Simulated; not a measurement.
# From Si(CH3)3(NH2) to Si(NH2)Cl3: predicting a member

Gas-phase molecules. On one Si centre that keeps NH2, n of the CH3 ligands are replaced by Cl. The atomisation energy (no zero-point term) y in kJ/mol at CCSD(T)/CBS estimate. Shapes: PBE0-D4/def2-TZVP. Flexible molecules stand in one conformer, not always the lowest. Programs: an electronic-structure code.

| molecule | n | y (kJ/mol) |
| --- | --- | --- |
| Si(CH3)3(NH2) | 0 | 6005 |
| Si(CH3)2(NH2)Cl | 1 | 4824 |
| Si(CH3)(NH2)Cl2 | 2 | ? |
| Si(NH2)Cl3 | 3 | 2397 |

Q: Fit y = c + s·n to the known rows and predict Si(CH3)(NH2)Cl2.

A: 
1. Means of the 3 rows: n = 1.33333, y = 4408.7.
2. Σ(Δn)² = 4.6667, Σ(Δn·Δy) = -5619.7, so the slope is -5619.7/4.6667 = -1204.2.
3. Intercept: 4408.7 − (-1204.2) × 1.33333 = 6014.3. The largest residual of the fit is 14.
4. Si(CH3)(NH2)Cl2: 6014.3 + (-1204.2) × 2 = 3606 kJ/mol.

The run gave 3618 kJ/mol, so the prediction is off by -12 kJ/mol, within the largest residual. The steps per swap are -1181, -1206, -1221 kJ/mol. The slope is the difference between a Si–Cl and a Si–CH3 bond with the ligands’ own bonds. Other levels give for Si(CH3)(NH2)Cl2: PBE0-D4/def2-TZVPP 3616; wB97X-V/def2-TZVPP 3631 kJ/mol. Spin-orbit coupling of the free atoms (CH3 0, Cl 4 kJ/mol each; the atoms kept shift only the intercept) is left out. The CBS estimate extrapolates MP2 from def2-TZVPP and def2-QZVPP and adds CCSD(T) − MP2 in the triple-zeta set, cores frozen.

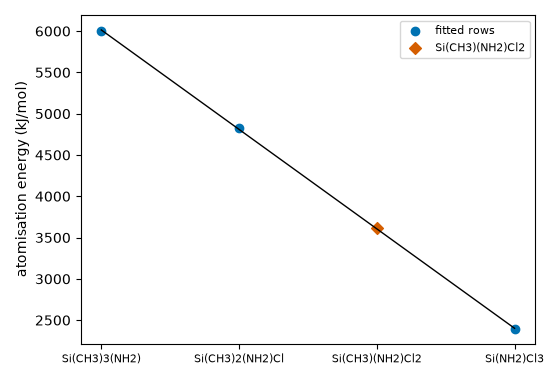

The fitted line, with the withheld member.

Wall time of the runs with 7 to 16 atoms in the input: PBE0-D4/def2-TZVPP single point (4 runs), 2.4 to 4.5 s each; wB97X-V/def2-TZVPP single point (4 runs), 6 to 11 s each; MP2/def2-QZVPP single point (4 runs), 11 to 38 s each; CCSD(T)/def2-TZVPP single point (4 runs), 73 s to 5.5 min each. They ran on 4 to 8 threads of Arm Neoverse V1 or Arm Neoverse V2. This isn't a like-for-like benchmark. The hosts were shared, so the times are rough. The program was a development build.
